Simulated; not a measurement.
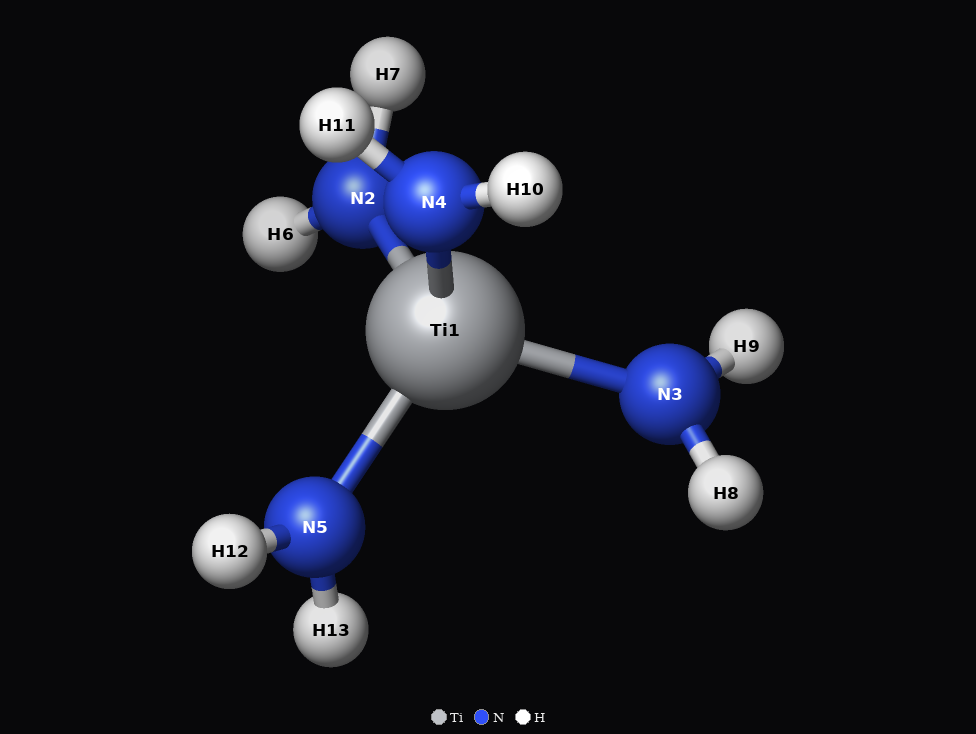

The atoms are numbered. Charge 0, singlet. Computed geometry: PBE0-D4/def2-TZVP optimisation.

Give these bond angles: N2–Ti1–N3, Ti1–N2–H6, Ti1–N2–H7.

```csv
angle,degrees
N2–Ti1–N3,110.0
Ti1–N2–H6,126.6
Ti1–N2–H7,123.0
```

Cost: the PBE0-D4/def2-TZVP relaxation behind this took 42 s of wall time on one NVIDIA H100 GPU, with 4 threads of AMD EPYC 7R13. Shared host and GPU; development build.
